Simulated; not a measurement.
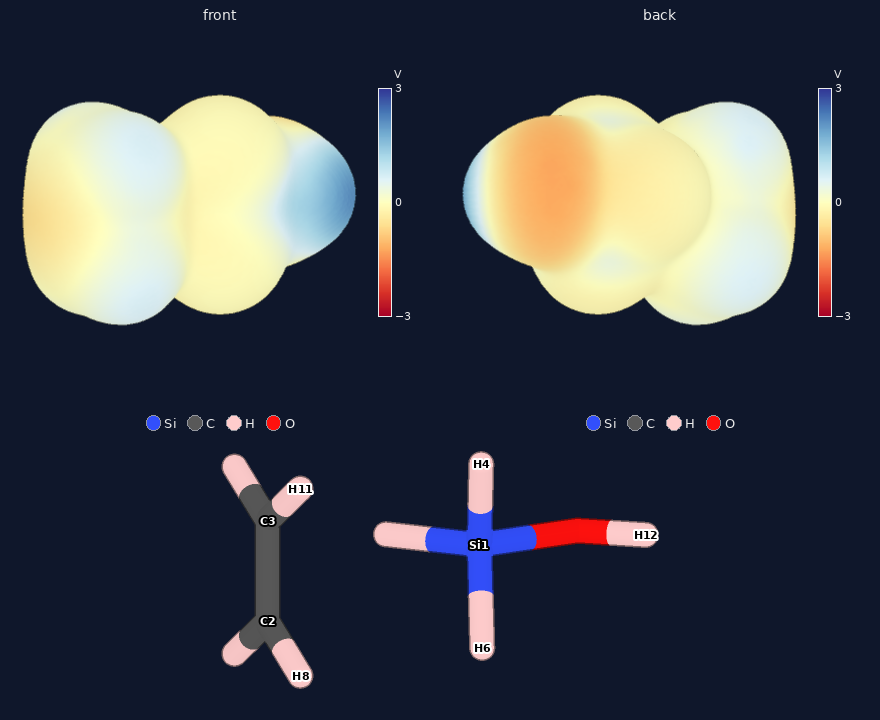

*H4OSi···C2H4. The molecular electrostatic potential painted on the density surface at 0.001 e/bohr³, seen from the front and from behind; red is negative and blue positive. The bare structure is drawn below in the same view.*

The product side of a reaction path; geometry: PBE0-D4/def2-TZVP.

Method: RKS PBE0-D4/def2-TZVPP.

```xyz
12

Si    0.6931    1.2453   -0.4454
C    -0.3521   -1.9356    0.3418
C    -1.4591   -1.2421    0.5602
H    -0.3502    1.5792    0.5622
H     0.0825    0.6253   -1.6421
H     1.6735    0.3185    0.1830
O     1.4391    2.6103   -1.0008
H     0.3166   -2.2103    1.1502
H    -0.0706   -2.2595   -0.6545
H    -2.1285   -0.9687   -0.2483
H    -1.7421   -0.9202    1.5565
H     1.8979    3.1578   -0.3630
```

Question: Describe the electrostatic potential map.

Answer: The most negative region (about −1.2 V, or −28 kcal/mol for a unit charge) lies over O7, the most positive (about +2.0 V, or +46 kcal/mol for a unit charge) over H12. O7 is a likely acceptor of a hydrogen bond.

Time and hardware: a run of the PBE0-D4/def2-TZVPP calculation behind this (12 atoms in its input) took 2.5 s of wall time on 4 threads of Arm Neoverse V1. Command: `dft run in.yaml --threads 4 --pin off --events-out ev --progress --plain --max-ram 9574MiB`. The host was shared, and the program was a development build.
